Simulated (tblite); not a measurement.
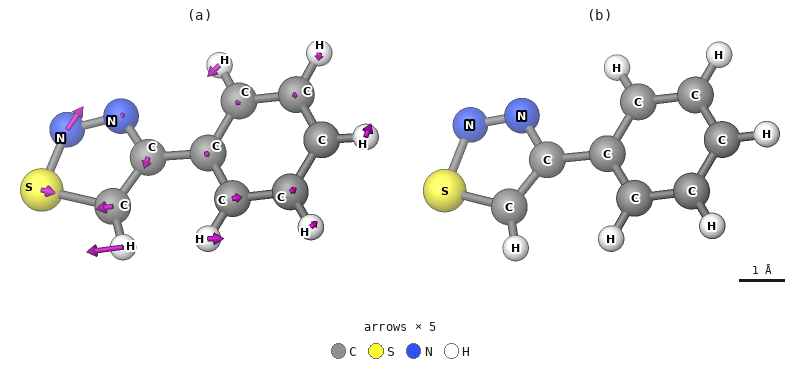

The structure of C$_{8}$H$_{6}$N$_{2}$S before (left) and after (right) a relaxation, at one scale. The purple arrows give the displacements, magnified 5 times.

The picture is a ball-and-stick view, seen at a tilt.

The calculation used GFN2-xTB geometry optimisation, gas phase (tblite). 

Question: Summarise the run.

Answer: The largest move after the best rigid fit is that of an H atom, 0.18 Å. Largest moves by element: H 0.18 Å, N 0.13 Å, C 0.09 Å, S 0.08 Å. Near-neighbour distances that change, for instance: C–S 1.857 → 1.702 Å, N–S 1.539 → 1.666 Å, N–N 1.313 → 1.248 Å, C–N 1.320 → 1.354 Å. Bond angles that change, for instance: S–N–N 118.9° → 113.2°, C–C–C 123.6° → 128.3°, C–C–N 124.7° → 120.5°. After 29 geometry steps the energy has fallen by 60.2 kJ/mol.

Timing: the GFN2-xTB geometry optimisation behind this (17 atoms in its input) took 0.24 s of wall time on one thread of Arm Neoverse V1, with a peak memory of 0.18 GiB. The host was shared, so the time is rough.
